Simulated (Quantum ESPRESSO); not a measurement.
## Collinear magnetic orders of CuSiO3 with Quantum ESPRESSO

Aim: find out which collinear order of CuSiO3 costs least.

Program: Quantum ESPRESSO 7.5. Level of theory: PBEsol with U = 6 eV on Cu d (ortho-atomic projectors); plane waves with GBRV 1.5 PBEsol potentials, no spin-orbit coupling. Results are calculated unless marked as measured.

## Step 1: The structure

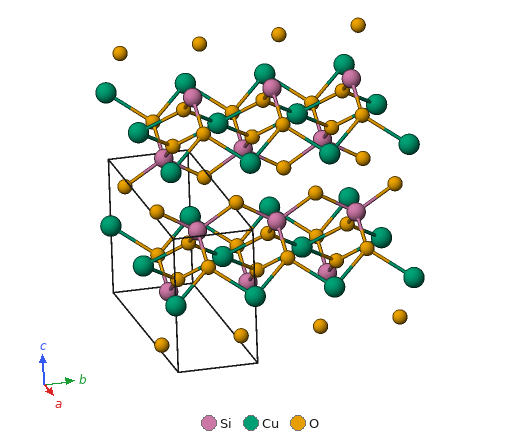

The cell as given, slightly off an axis (silicon pink, copper teal, oxygen orange). 1×3×2 cells are drawn. Bonds to atoms that aren't drawn are left out. Some periodic images of atoms are drawn too.

The cell comes from Materials Project 2023-11-01, a database of computed structures, and need not be the stable phase.

## Step 2: Run 1, typed as ferro ++

The signs are those of the starting moments on the seeded atoms, the atoms that are given a moment.

pw.in reads:

```
&CONTROL
  calculation = 'scf'
  prefix = 'pwscf'
  outdir = './tmp'
  pseudo_dir = './pseudo'
  disk_io = 'nowf'
/
&SYSTEM
  ibrav = 0
  celldm(1) = 8
  nat = 10
  ntyp = 3
  ecutwfc = 40
  ecutrho = 280
  nbnd = 56
  occupations = 'smearing'
  smearing = 'fd'
  degauss = 0.00367493
  nspin = 2
  starting_magnetization(1) = 0
  starting_magnetization(2) = 0.0526
  starting_magnetization(3) = 0
/
&ELECTRONS
  conv_thr = 2d-08
  electron_maxstep = 150
  mixing_beta = 0.3
/
ATOMIC_SPECIES
Si     28.0850 si_pbesol_v1.uspp.F.UPF
Cu     63.5460 cu_pbesol_v1.2.uspp.F.UPF
O      15.9990 o_pbesol_v1.2.uspp.F.UPF
CELL_PARAMETERS alat
   2.1160536620411    0.0000000000000    0.0000000000000
   0.0000000000000    0.6756368521424    0.0000000000000
   0.0000000000000    0.0000000000000    1.1617648820344
ATOMIC_POSITIONS crystal
Si      0.7500000000    0.5000000000    0.8778590000
Si      0.2500000000    0.5000000000    0.1221410000
Cu      0.5000000000    0.0000000000    0.5000000000
Cu      0.0000000000    0.0000000000    0.5000000000
O       0.5972540000    0.5000000000    0.6956570000
O       0.4027460000    0.5000000000    0.3043430000
O       0.9027460000    0.5000000000    0.6956570000
O       0.0972540000    0.5000000000    0.3043430000
O       0.2500000000    0.0000000000    0.9452320000
O       0.7500000000    0.0000000000    0.0547680000
K_POINTS automatic
2 8 4 0 0 0
HUBBARD {ortho-atomic}
U Cu-3d 6.0000
```

On the command line:

```
OMP_NUM_THREADS=1 mpirun -n 4 pw.x -nk 4 -in pw.in > pw.out
```

Output:

```text
Program PWSCF v.7.5 starts

     Message from routine setup:
     using ibrav=0 with symmetry is DISCOURAGED, use correct ibrav instead

     K-points division:     npool     =       4
     Subspace diagonalization in iterative solution of the eigenvalue problem:

     G-vector sticks info
     --------------------
     sticks:   dense  smooth     PW     G-vecs:    dense   smooth      PW
     Sum        2047    1161    357                67303    29045    4961

     Using Slab Decomposition

     bravais-lattice index     =            0
     lattice parameter (alat)  =       8.0000  a.u.
     unit-cell volume          =     850.4097 (a.u.)^3
     number of atoms/cell      =           10
     number of atomic types    =            3
     number of electrons       =        82.00
     number of Kohn-Sham states=           56
     kinetic-energy cutoff     =      40.0000  Ry
     charge density cutoff     =     280.0000  Ry
     scf convergence threshold =      2.0E-08
     mixing beta               =       0.3000
     number of iterations used =            8  plain     mixing
     Exchange-correlation= SLA  PW   PSX  PSC
                           (   1   4  10   8   0   0   0)
     Hubbard projectors: ortho-atomic
     Hubbard parameters of DFT+U (Dudarev formulation) in eV:
     U(Cu-3d) =  6.0000

     Internal variables: lda_plus_u =T, lda_plus_u_kind = 0

     Internal variables: orbital_resolved =F, hub_pot_fix =F, apply_U = F

     celldm(1)=   8.000000  celldm(2)=   0.000000  celldm(3)=   0.000000
     celldm(4)=   0.000000  celldm(5)=   0.000000  celldm(6)=   0.000000

     crystal axes: (cart. coord. in units of alat)
               a(1) = (   2.116054   0.000000   0.000000 )
               a(2) = (   0.000000   0.675637   0.000000 )
               a(3) = (   0.000000   0.000000   1.161765 )

     reciprocal axes: (cart. coord. in units 2 pi/alat)
               b(1) = (  0.472578  0.000000  0.000000 )
               b(2) = (  0.000000  1.480085  0.000000 )
               b(3) = (  0.000000  0.000000  0.860759 )

     PseudoPot. # 1 for Si read from file:
     si_pbesol_v1.uspp.F.UPF
     Pseudo is Ultrasoft + core correction, Zval =  4.0
     Generated by new atomic code, or converted to UPF format
     Using radial grid of  899 points,  6 beta functions with:
                l(1) =   0
                l(2) =   0
                l(3) =   1
                l(4) =   1
                l(5) =   2
                l(6) =   2
     Q(r) pseudized with  8 coefficients,  rinner =    0.900   0.900   0.900
                                                       0.900   0.900

     PseudoPot. # 2 for Cu read from file:
     cu_pbesol_v1.2.uspp.F.UPF
     Pseudo is Ultrasoft + core correction, Zval = 19.0
     Generated by new atomic code, or converted to UPF format
     Using radial grid of  867 points,  6 beta functions with:
                l(1) =   0
                l(2) =   0
                l(3) =   1
                l(4) =   1
                l(5) =   2
                l(6) =   2
     Q(r) pseudized with  8 coefficients,  rinner =    1.150   1.150   1.150
                                                       1.150   1.150

     PseudoPot. # 3 for O  read from file:
     o_pbesol_v1.2.uspp.F.UPF
     Pseudo is Ultrasoft + core correction, Zval =  6.0
     Generated by new atomic code, or converted to UPF format
     Using radial grid of  737 points,  5 beta functions with:
                l(1) =   0
                l(2) =   0
                l(3) =   1
                l(4) =   1
                l(5) =   2
     Q(r) pseudized with  8 coefficients,  rinner =    0.900   0.900   0.900
                                                       0.900   0.900

     atomic species   valence    mass     pseudopotential
     Si                4.00    28.08500     Si( 1.00)
     Cu               19.00    63.54600     Cu( 1.00)
     O                 6.00    15.99900     O ( 1.00)

     Starting magnetic structure
     atomic species   magnetization
     Si              0.000
     Cu              0.053
     O               0.000

      8 Sym. Ops., with inversion, found ( 4 have fractional translation)

   Cartesian axes

     site n.     atom                  positions (alat units)
         1        Si     tau(   1) = (   1.5870402   0.3378184   1.0198658  )
         2        Si     tau(   2) = (   0.5290134   0.3378184   0.1418991  )
         3        Cu     tau(   3) = (   1.0580268   0.0000000   0.5808824  )
         4        Cu     tau(   4) = (   0.0000000   0.0000000   0.5808824  )
         5        O      tau(   5) = (   1.2638215   0.3378184   0.8081899  )
         6        O      tau(   6) = (   0.8522321   0.3378184   0.3535750  )
         7        O      tau(   7) = (   1.9102590   0.3378184   0.8081899  )
         8        O      tau(   8) = (   0.2057947   0.3378184   0.3535750  )
         9        O      tau(   9) = (   0.5290134   0.0000000   1.0981373  )
        10        O      tau(  10) = (   1.5870402   0.0000000   0.0636275  )

     number of k points=    30  Fermi-Dirac smearing, width (Ry)=  0.0037
                       cart. coord. in units 2pi/alat
        k(    1) = (   0.0000000   0.0000000   0.0000000), wk =   0.0156250
        k(    2) = (   0.0000000   0.0000000   0.2151898), wk =   0.0312500
        k(    3) = (   0.0000000   0.0000000  -0.4303797), wk =   0.0156250
        k(    4) = (   0.0000000   0.1850106   0.0000000), wk =   0.0312500
        k(    5) = (   0.0000000   0.1850106   0.2151898), wk =   0.0625000
        [... 25 further k-points ...]

     Dense  grid:    67303 G-vectors     FFT dimensions: (  96,  30,  50)

     Smooth grid:    29045 G-vectors     FFT dimensions: (  72,  24,  40)

     Check: negative core charge=   -0.000002
     Generating pointlists ...
     new r_m :   0.1594 (alat units)  1.2750 (a.u.) for type    1
     new r_m :   0.1882 (alat units)  1.5055 (a.u.) for type    2
     new r_m :   0.1594 (alat units)  1.2750 (a.u.) for type    3

     Initial potential from superposition of free atoms

     starting charge      79.9987, renormalised to      82.0000

     STARTING HUBBARD OCCUPATIONS:

     =================== HUBBARD OCCUPATIONS ===================
     ------------------------ ATOM    3 ------------------------
     Tr[ns(  3)] (up, down, total) =   5.00000  3.00000  8.00000
     Atomic magnetic moment for atom   3 =   2.00000
     [... lines left out ...]
     ------------------------ ATOM    4 ------------------------
     Tr[ns(  4)] (up, down, total) =   5.00000  3.00000  8.00000
     Atomic magnetic moment for atom   4 =   2.00000
     [... lines left out ...]
     Number of occupied Hubbard levels =   16.0000

     Atomic wfc used for Hubbard projectors are orthogonalized

     Starting wfcs are   58 randomized atomic wfcs

     Self-consistent Calculation

     iteration #  1     ecut=    40.00 Ry     beta= 0.30
     Davidson diagonalization with overlap
     ethr =  1.00E-02,  avg # of iterations =  4.8

     =================== HUBBARD OCCUPATIONS ===================
     ------------------------ ATOM    3 ------------------------
     Tr[ns(  3)] (up, down, total) =   4.94679  4.22042  9.16721
     Atomic magnetic moment for atom   3 =   0.72637
     [... lines left out ...]
     ------------------------ ATOM    4 ------------------------
     Tr[ns(  4)] (up, down, total) =   4.94679  4.22042  9.16721
     Atomic magnetic moment for atom   4 =   0.72637
     [... lines left out ...]
     Number of occupied Hubbard levels =   18.3344

     total energy              =   -1019.70893986 Ry
     estimated scf accuracy    <       1.10015368 Ry

     total magnetization       =     2.00 Bohr mag/cell
     absolute magnetization    =     2.18 Bohr mag/cell

     iteration #  2     ecut=    40.00 Ry     beta= 0.30
     Davidson diagonalization with overlap
     ethr =  1.34E-03,  avg # of iterations =  2.4

     total energy              =   -1019.81705056 Ry
     estimated scf accuracy    <       0.15005679 Ry

     total magnetization       =     2.00 Bohr mag/cell
     absolute magnetization    =     2.10 Bohr mag/cell

     iteration #  3     ecut=    40.00 Ry     beta= 0.30
     Davidson diagonalization with overlap
     ethr =  1.83E-04,  avg # of iterations =  5.2

     total energy              =   -1019.82629100 Ry
     estimated scf accuracy    <       0.04178620 Ry

     total magnetization       =     2.00 Bohr mag/cell
     absolute magnetization    =     2.11 Bohr mag/cell

     [... further iterations left out ...]

     iteration # 12     ecut=    40.00 Ry     beta= 0.30
     Davidson diagonalization with overlap
     ethr =  2.61E-10,  avg # of iterations =  2.0

     total energy              =   -1019.83055432 Ry
     estimated scf accuracy    <       0.00000008 Ry

     total magnetization       =     2.00 Bohr mag/cell
     absolute magnetization    =     2.16 Bohr mag/cell

     iteration # 13     ecut=    40.00 Ry     beta= 0.30
     Davidson diagonalization with overlap
     ethr =  9.26E-11,  avg # of iterations =  2.2

     total energy              =   -1019.83055436 Ry
     estimated scf accuracy    <       0.00000009 Ry

     total magnetization       =     2.00 Bohr mag/cell
     absolute magnetization    =     2.16 Bohr mag/cell

     iteration # 14     ecut=    40.00 Ry     beta= 0.30
     Davidson diagonalization with overlap
     ethr =  9.26E-11,  avg # of iterations =  2.5

     total energy              =   -1019.83055442 Ry
     estimated scf accuracy    <       0.00000002 Ry

     total magnetization       =     2.00 Bohr mag/cell
     absolute magnetization    =     2.16 Bohr mag/cell

     iteration # 15     ecut=    40.00 Ry     beta= 0.30
     Davidson diagonalization with overlap
     ethr =  2.55E-11,  avg # of iterations =  2.8

     Magnetic moment per site  (integrated on atomic sphere of radius R)
     atom   1 (R=0.159)  charge=  0.5637  magn=  0.0043
     atom   2 (R=0.159)  charge=  0.5637  magn=  0.0043
     atom   3 (R=0.188)  charge= 16.3507  magn=  0.7400
     atom   4 (R=0.188)  charge= 16.3507  magn=  0.7400
     atom   5 (R=0.159)  charge=  4.5620  magn=  0.1006
     atom   6 (R=0.159)  charge=  4.5620  magn=  0.1006
     atom   7 (R=0.159)  charge=  4.5620  magn=  0.1006
     atom   8 (R=0.159)  charge=  4.5620  magn=  0.1006
     atom   9 (R=0.159)  charge=  4.5914  magn=  0.0138
     atom  10 (R=0.159)  charge=  4.5914  magn=  0.0138

     End of self-consistent calculation

     =================== HUBBARD OCCUPATIONS ===================
     ------------------------ ATOM    3 ------------------------
     Tr[ns(  3)] (up, down, total) =   4.94899  4.22360  9.17259
     Atomic magnetic moment for atom   3 =   0.72540
     [... lines left out ...]
     ------------------------ ATOM    4 ------------------------
     Tr[ns(  4)] (up, down, total) =   4.94899  4.22360  9.17259
     Atomic magnetic moment for atom   4 =   0.72540
     [... lines left out ...]
     Number of occupied Hubbard levels =   18.3452

     [... lines left out ...]
     the Fermi energy is     6.2607 ev

!    total energy              =   -1019.83055444 Ry
     estimated scf accuracy    <       0.00000002 Ry
     smearing contrib. (-TS)   =      -0.00000000 Ry
     internal energy E=F+TS    =   -1019.83055444 Ry

     The total energy is F=E-TS. E is the sum of the following terms:
     one-electron contribution =    -932.58461776 Ry
     hartree contribution      =     502.16470806 Ry
     xc contribution           =    -129.07987321 Ry
     ewald contribution        =    -460.46725011 Ry
     Hubbard energy            =       0.13647858 Ry

     total magnetization       =     2.00 Bohr mag/cell
     absolute magnetization    =     2.16 Bohr mag/cell

     convergence has been achieved in  15 iterations

=------------------------------------------------------------------------------=
   JOB DONE.
=------------------------------------------------------------------------------=
```

Run time: 1.8 min. Hardware: 4 MPI ranks of Arm Neoverse V1, shared host; peak memory 0.89 GiB.

Spin moment in the atom's sphere by atom:

```
atom  spin moment in the atom's sphere (μB)
 Si1                                  0.004
 Si2                                  0.004
 Cu3                                  0.740
 Cu4                                  0.740
  O5                                  0.101
  O6                                  0.101
  O7                                  0.101
  O8                                  0.101
  O9                                  0.014
 O10                                  0.014
```

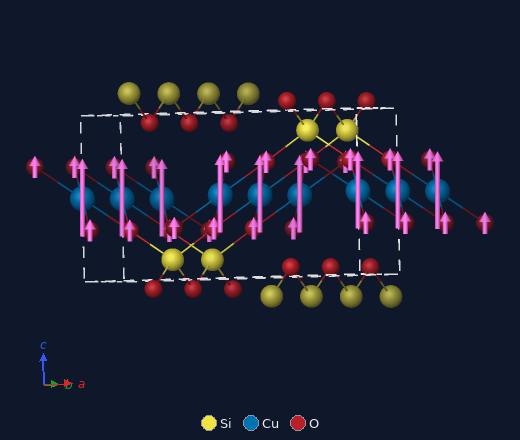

Spin moment in the atom's sphere as arrows, the longest 0.74 μB. Up and down stand for the sign. Arrows give size and sign along the axis of quantisation, drawn up and down the page. Each arrow also spans its atom, so small moments look longer than they are. 1×2×1 cells are drawn. Some periodic images of atoms are drawn too.

Read from the output:

| Item | Value |
| --- | --- |
| smearing term TS | 7.92e-10 eV |
| magnetization | 2 μB |
| absolute magnetization | 2.163 μB |
| final state | ferromagnetic |

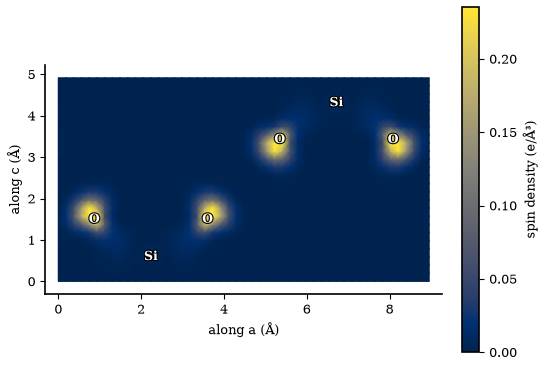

Spin density in the ac plane at fractional y = 0.500, with atoms of Si and O within 0.2 Å of it.

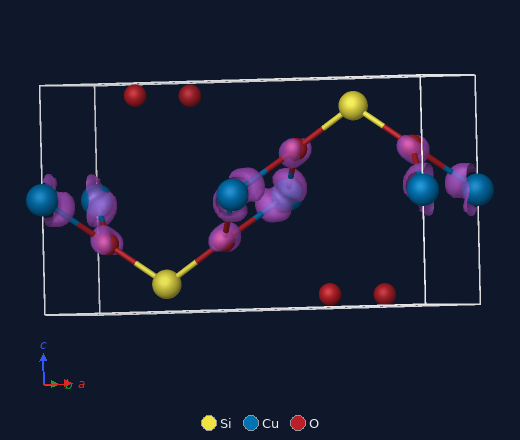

Surface of spin density = 0.15 e/Å³, which holds about 70 % of the integral of its size. Bonds to atoms that aren't drawn are left out.

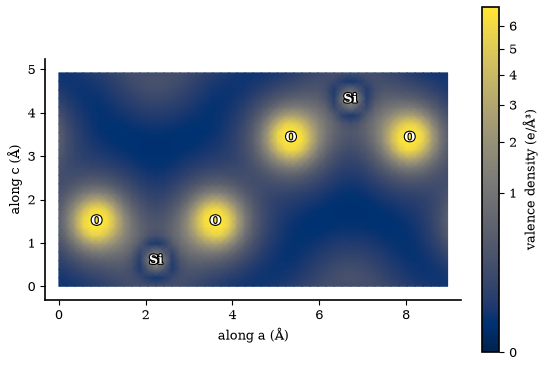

Valence density in the ac plane at fractional y = 0.500, with atoms of Si and O within 0.2 Å of it. It is the smooth field of the valence electrons, not physical close to the nuclei. The colour scale is stretched toward low values.

[end of part 1 of 3]

[Logs and program files are shortened in this print: banners, set-up blocks, solver, clock and traceback lines can be left out without a mark of their own.]

[Logs are printed without paths, hosts, clocks, repeated set-up lines and the standing remarks that a program may print on its own settings, such as how far it seeks lower states.]

[Hosts, paths, dates, database ids (printed as entryN), source tags and the programs' standing remarks are cut or masked in the printed files.]

[Where a cell is said to come from a database of computed structures, the database is the Materials Project.]
